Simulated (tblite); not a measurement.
# C3H5P (SMILES [H]/P=C\C=C) at GFN1-xTB

What is the electronic atomisation energy of C3H5P at GFN1-xTB? Input form: a Python script.

The calculation is run with tblite 0.8.0.

16 further runs of the same task are left out: 16 set aside as unsound or not needed.

**1. The structure to begin with**

The species is C3H5P (9 atoms), meant as a singlet with charge 0. As SMILES, `[H]/P=C\C=C`. Geometry: optimised at GFN1-xTB. This is one conformer, not always the lowest.

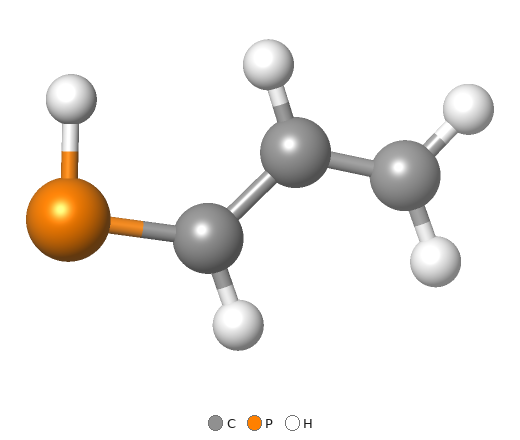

Viewed from a chosen angle; carbon grey, phosphorus orange, hydrogen white.

**2. The harmonic vibrations at GFN1-xTB**

The input, molecule.xyz:

```xyz
9

C      1.435450     0.614852    -0.185895
C      0.127533     0.425875     0.010496
C     -0.503913    -0.874860     0.017880
P     -2.130986    -1.232396     0.252522
H      2.116164    -0.209468    -0.354836
H      1.875693     1.602392    -0.185265
H     -0.522227     1.282677     0.176683
H      0.175669    -1.709085    -0.151067
H     -2.573383     0.100022     0.419482
```

The input, run.py:

```python
import json
import numpy as np
from tblite.interface import Calculator
from tblite.interface import symbols_to_numbers
from ase.data import atomic_masses

symbols = list(map(str, np.loadtxt("molecule.xyz", skiprows=2, usecols=0, dtype=str, ndmin=1)))
numbers = np.array(symbols_to_numbers(symbols))
positions = np.loadtxt("molecule.xyz", skiprows=2, usecols=(1, 2, 3), ndmin=2) / 0.529177210903

xtb = Calculator("GFN1-xTB", numbers, positions, charge=0, uhf=0)
xtb.set("verbosity", 0)
xtb.set("accuracy", 0.01)
wfn = xtb.singlepoint()
h = 0.005  # bohr
n = positions.size
H, D = np.zeros((n, n)), np.zeros((n, 3))
for a in range(n):
    g, d = [], []
    for sign in (1, -1):
        x = positions.ravel().copy()
        x[a] += sign * h
        xtb.update(x.reshape(-1, 3))
        y = xtb.singlepoint()
        g.append(y.get('gradient').ravel())
        d.append(y.get('dipole'))
    H[a], D[a] = (g[0] - g[1]) / (2 * h), (d[0] - d[1]) / (2 * h)
mass = np.repeat(atomic_masses[numbers], 3)
H = (H + H.T) / 2 / np.sqrt(np.outer(mass, mass))
# project out translations and rotations
com = positions - atomic_masses[numbers] @ positions / atomic_masses[numbers].sum()
T = [np.tile(v, len(numbers)) for v in np.eye(3)] + [np.cross(com, v).ravel() for v in np.eye(3)]
U, sv, _ = np.linalg.svd((np.array(T) * np.sqrt(mass)).T)
Q = U[:, (sv > 1e-3 * sv.max()).sum():]
w, V = np.linalg.eigh(Q.T @ H @ Q)
freq = np.sign(w) * np.sqrt(np.abs(w)) * 5140.487
inten = (((Q @ V).T / np.sqrt(mass)) @ D) ** 2
inten = inten.sum(axis=1) * 974.88
print(f"E = {wfn.get('energy'):.8f} Eh, max gradient {np.abs(wfn.get('gradient')).max():.2e} Eh/bohr")
print("mode   frequency/cm^-1   IR/(km/mol)")
for i, (v, s) in enumerate(zip(freq, inten), 1):
    print(f"{i:4d} {v:14.2f} {s:14.3f}")
zpe = freq[freq > 0].sum() / 2 / 219474.63
print(f"imaginary modes: {(freq < -10).sum()}, zero-point energy {zpe:.6f} Eh = {zpe * 2625.4996:.4f} kJ/mol")
out = {k: np.asarray(wfn.get(k)).tolist() for k in ("energy", "gradient", "charges", "dipole", "orbital-energies", "orbital-occupations")}
out.update(symbols=symbols, positions=(positions * 0.529177210903).tolist(), frequencies=freq.tolist(), intensities=inten.tolist(), zpe=zpe)
json.dump(out, open("results.json", "w"))
```

Launch:

```sh
$ python run.py
```

What it wrote:

```text
E = -11.58778657 Eh, max gradient 2.82e-05 Eh/bohr
mode   frequency/cm^-1   IR/(km/mol)
   1         124.56          0.467
   2         247.60          0.417
   3         418.67          4.034
   4         444.19          1.818
   5         663.45          0.198
   6         833.92          9.038
   7         844.35         28.614
   8         867.69          0.441
   9         935.99          4.197
  10        1002.38         18.759
  11        1047.78         41.133
  12        1183.44          5.674
  13        1263.33          8.844
  14        1314.76         12.861
  15        1402.58          2.395
  16        1631.49          1.970
  17        2217.65        499.499
  18        3044.86         16.247
  19        3069.18         20.983
  20        3108.65          6.545
  21        3156.61         15.502
imaginary modes: 0, zero-point energy 0.065664 Eh = 172.4006 kJ/mol
```

Wall time 0.75 s (1 thread of Intel Xeon at 2.70GHz, shared host).

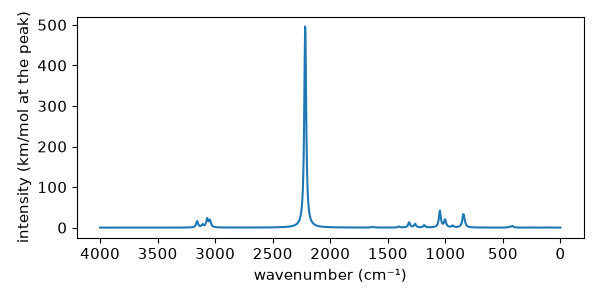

Harmonic infrared spectrum, unscaled, lines broadened by 10 cm⁻¹.

**3. The C atom: the energy at GFN1-xTB**

The input, start.xyz:

```xyz
1
start geometry
C      0.000000     0.000000     0.000000
```

The input, job.py:

```python
import json
import numpy as np
from tblite.interface import Calculator
from tblite.interface import symbols_to_numbers

symbols = list(map(str, np.loadtxt("start.xyz", skiprows=2, usecols=0, dtype=str, ndmin=1)))
numbers = np.array(symbols_to_numbers(symbols))
positions = np.loadtxt("start.xyz", skiprows=2, usecols=(1, 2, 3), ndmin=2) / 0.529177210903

xtb = Calculator("GFN1-xTB", numbers, positions, charge=0, uhf=2)
xtb.set("verbosity", 0)
xtb.set("accuracy", 0.1)
xtb.add("spin-polarization", 1.0)
sp = xtb.singlepoint()

print(f"E(total): {sp.get('energy') * 627.5095:.8f} kcal/mol")
eps = np.atleast_2d(sp.get("orbital-energies")) * 27.211386
occ = np.atleast_2d(sp.get("orbital-occupations"))
filled = occ.sum(axis=0) if eps.shape[0] == 1 else occ[0]
homo = np.nonzero(filled > 0.5)[0].max()
print("  MO   occupation   energy/eV")
for i in range(max(0, homo - 4), min(eps.shape[1], homo + 5)):
    print(f"{i + 1:4d} {filled[i]:10.4f} {eps[0, i]:12.4f}")
mu = sp.get("dipole") * 2.541746
print(f"Dipole moment: {np.linalg.norm(mu):.4f} D, components " + " ".join(f"{c:.4f}" for c in mu))
q = sp.get("charges")
print("Charges:", " ".join(f"{s}{i + 1}={c:+.4f}" for i, (s, c) in enumerate(zip(symbols, q))))
out = {k: np.asarray(sp.get(k)).tolist() for k in ("energy", "gradient", "charges", "dipole", "orbital-energies", "orbital-occupations")}
out.update(symbols=symbols, positions=(positions * 0.529177210903).tolist())
json.dump(out, open("results.json", "w"))
```

Run the same way, it converges to -1.78467 Eh (log not shown).

**4. The H atom: the energy at GFN1-xTB**

The input, molecule.xyz:

```xyz
1
start geometry
H      0.000000     0.000000     0.000000
```

The input, run.py:

```python
import json
import numpy as np
from tblite.interface import Calculator
from tblite.interface import symbols_to_numbers

symbols = list(map(str, np.loadtxt("molecule.xyz", skiprows=2, usecols=0, dtype=str, ndmin=1)))
numbers = np.array(symbols_to_numbers(symbols))
positions = np.loadtxt("molecule.xyz", skiprows=2, usecols=(1, 2, 3), ndmin=2) / 0.52917721

tb = Calculator("GFN1-xTB", numbers, positions, charge=0, uhf=1)
tb.set("accuracy", 0.1)
tb.add("spin-polarization", 1.0)
result = tb.singlepoint()

print(f"Total energy: {result.get('energy') * 627.5095:.8f} kcal/mol")
eps = np.atleast_2d(result.get("orbital-energies")) * 27.211386
occ = np.atleast_2d(result.get("orbital-occupations"))
filled = occ.sum(axis=0) if eps.shape[0] == 1 else occ[0]
homo = np.nonzero(filled > 0.5)[0].max()
print("  MO   occupation   energy/eV")
for i in range(max(0, homo - 4), min(eps.shape[1], homo + 5)):
    print(f"{i + 1:4d} {filled[i]:10.4f} {eps[0, i]:12.4f}")
mu = result.get("dipole") * 2.541746
print(f"Dipole moment: {np.linalg.norm(mu):.4f} D, components " + " ".join(f"{c:.4f}" for c in mu))
q = result.get("charges")
print("Charges:", " ".join(f"{s}{i + 1}={c:+.4f}" for i, (s, c) in enumerate(zip(symbols, q))))
out = {k: np.asarray(result.get(k)).tolist() for k in ("energy", "gradient", "charges", "dipole", "orbital-energies", "orbital-occupations")}
out.update(symbols=symbols, positions=(positions * 0.529177210903).tolist())
json.dump(out, open("results.json", "w"))
```

Run the same way, it converges to -0.43724 Eh (log not shown).

**5. The P atom: a single-point energy at GFN1-xTB**

The input, molecule.xyz:

```xyz
1

P      0.000000     0.000000     0.000000
```

The input, run.py:

```python
import json
import numpy as np
from tblite.interface import Calculator
from tblite.interface import symbols_to_numbers

symbols = list(map(str, np.loadtxt("molecule.xyz", skiprows=2, usecols=0, dtype=str, ndmin=1)))
numbers = np.array(symbols_to_numbers(symbols))
positions = np.loadtxt("molecule.xyz", skiprows=2, usecols=(1, 2, 3), ndmin=2) / 0.5291772

calculator = Calculator("GFN1-xTB", numbers, positions, charge=0, uhf=3)
calculator.set("accuracy", 0.1)
calculator.add("spin-polarization", 1.0)
wfn = calculator.singlepoint()

print(f"Energy: {wfn.get('energy'):.8f} Eh")
eps = np.atleast_2d(wfn.get("orbital-energies")) * 27.211386
occ = np.atleast_2d(wfn.get("orbital-occupations"))
filled = occ.sum(axis=0) if eps.shape[0] == 1 else occ[0]
homo = np.nonzero(filled > 0.5)[0].max()
print("  MO   occupation   energy/eV")
for i in range(max(0, homo - 4), min(eps.shape[1], homo + 5)):
    print(f"{i + 1:4d} {filled[i]:10.4f} {eps[0, i]:12.4f}")
mu = wfn.get("dipole") * 2.541746
print(f"|mu|: {np.linalg.norm(mu):.4f} D, components " + " ".join(f"{c:.4f}" for c in mu))
q = wfn.get("charges")
print("Charges:", " ".join(f"{s}{i + 1}={c:+.4f}" for i, (s, c) in enumerate(zip(symbols, q))))
out = {k: np.asarray(wfn.get(k)).tolist() for k in ("energy", "gradient", "charges", "dipole", "orbital-energies", "orbital-occupations")}
out.update(symbols=symbols, positions=(positions * 0.529177210903).tolist())
json.dump(out, open("results.json", "w"))
```

Run the same way, it converges to -2.48848 Eh (log not shown).

**6. Summary of results**

Level: GFN1-xTB.

| quantity | value |
| --- | --- |
| molecule: total energy | -11.58779 Eh |
| molecule: dipole moment | 0.54 D |
| molecule: HOMO energy | -10.98 eV |
| molecule: LUMO energy | -8.37 eV |
| molecule: HOMO–LUMO gap | 2.61 eV |
| molecule: largest force on an atom | 0.002 eV/Å |
| molecule: lowest harmonic wavenumber | 125 cm⁻¹ |
| molecule: highest harmonic wavenumber | 3157 cm⁻¹ |
| molecule: zero-point energy | 172.4 kJ/mol |
| C atom: total energy | -1.78467 Eh |
| C atom: dipole moment | 0.00 D |
| C atom: HOMO energy (as the program lists it) | -11.29 eV |
| C atom: largest force on an atom | 0.000 eV/Å |
| H atom: total energy | -0.43724 Eh |
| H atom: dipole moment | 0.00 D |
| H atom: HOMO energy (as the program lists it) | -12.87 eV |
| H atom: largest force on an atom | 0.000 eV/Å |
| P atom: total energy | -2.48848 Eh |
| P atom: dipole moment | 0.00 D |
| P atom: HOMO energy (as the program lists it) | -10.60 eV |
| P atom: LUMO energy (as the program lists it) | -1.65 eV |
| P atom: largest force on an atom | 0.000 eV/Å |
| electronic atomisation energy | 42.425 eV |

In words: Taking the molecule apart into free atoms costs 42.42 eV (978 kcal/mol), before zero-point energy and without spin-orbit coupling. Tight-binding and semi-empirical models aren't fitted to free atoms, so this value can be far from the true one. All 21 modes (molecule) are real, so the shape is a minimum at this level.
